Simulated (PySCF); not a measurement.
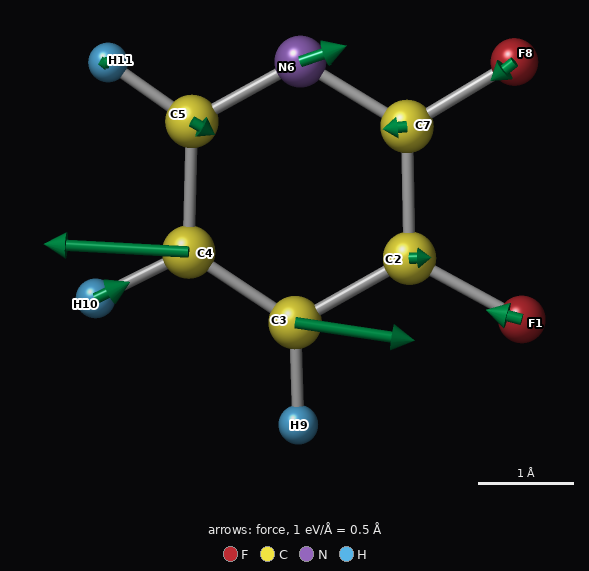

Starting geometry of C5H3F2N with the computed forces as green arrows. Style: ball-and-stick. Shown face on.

The start comes from GFN2-xTB. Its atoms were then displaced at random by about 0.01 Å.

Method: PBE0-D3(BJ)/def2-TZVP geometry optimisation, gas phase in PySCF. 

What follows when this structure is relaxed?

It isn't relaxed: the largest force vector, on C4, is 3.08 eV/Å. The final displacements follow the starting forces only in part (cosine between the two patterns 0.75). C3 moves most after the best rigid fit: 0.032 Å. By element the largest moves are C 0.032 Å, F 0.030 Å, H 0.021 Å, N 0.018 Å. Near-neighbour distances that change, for instance: C3–C4 1.346 → 1.390 Å, C4–H10 1.110 → 1.082 Å, C2–C3 1.398 → 1.375 Å, F1–C2 1.347 → 1.329 Å. Bond angles that change, for instance: C3–C4–C5 121.6° → 118.5°, C4–C3–H9 124.6° → 122.3°, C5–C4–H10 118.6° → 120.7°. After 7 geometry steps the energy has fallen by 2.57 kcal/mol.

Cost: the PBE0-D3(BJ)/def2-TZVP geometry optimisation behind this (11 atoms in its input) needed 6.8 min (wall time) on one thread of Arm Neoverse N1, with a peak memory of 1.3 GiB. The host was shared, so the time is rough.
